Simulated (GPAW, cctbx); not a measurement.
# CsSnBr₃: does the functional change the density? PBE, LDA, revPBE and r²SCAN

CsSnBr₃ in the cubic space group Pm3̄m; a = 5.849 Å. The same cell was run with PBE, LDA, revPBE and r²SCAN in GPAW, and the bars show how far three structure factors of the conventional cell lie from those by PBE. The cell and the atoms were relaxed with PBE first. Core electrons are frozen as in free atoms, for r²SCAN as in those by PBE.

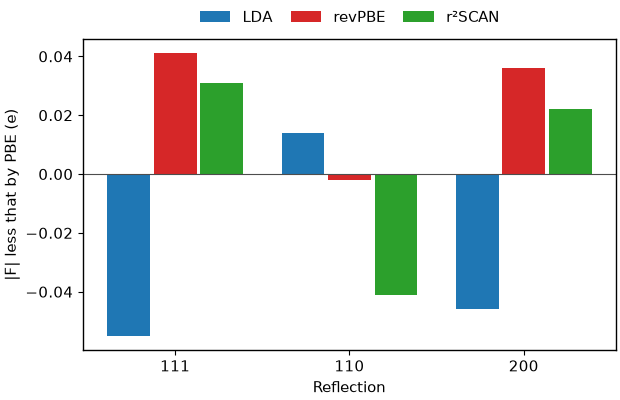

| functional | F(111) (e) | F(110) (e) | F(200) (e) |
| --- | --- | --- | --- |
| PBE | 95.001 | 62.633 | 175.455 |
| LDA | 94.946 | 62.647 | 175.409 |
| revPBE | 95.042 | 62.631 | 175.491 |
| r²SCAN | 95.032 | 62.592 | 175.477 |

The largest difference is −0.055 e, by LDA on 111. For comparison, bonding itself changes |F| of 111 by 0.412 e with PBE, so the choice of functional is a small correction to it.

Unless a measurement is named, the values are calculated.

Run times and hardware (CsSnBr3), on shared hosts:

| program | run | level | atoms | k-mesh | cutoff | hardware | runs | wall time |
| --- | --- | --- | --- | --- | --- | --- | --- | --- |
| GPAW | SCF and density | PBE | 5 | 3×3×3 | 450 eV | 4 MPI ranks of Arm Neoverse V2 | 1 | 6.6 s |
| GPAW | SCF and density | LDA | 5 | 3×3×3 | 450 eV | 4 MPI ranks of Arm Neoverse V2 | 1 | 6 s |
| cctbx | structure factors | – | – | – | – | 1 thread of Arm Neoverse V2 | 3 | 0.26 to 0.32 s each |
| GPAW | SCF and density | revPBE | 5 | 3×3×3 | 450 eV | 4 MPI ranks of Arm Neoverse V2 | 1 | 6.6 s |
| GPAW | SCF and density | r2SCAN | 5 | 3×3×3 | 450 eV | 4 MPI ranks of Arm Neoverse V2 | 1 | 36 s |

Each time is that of one step. Some steps read the files of earlier runs, which need not all be listed here.
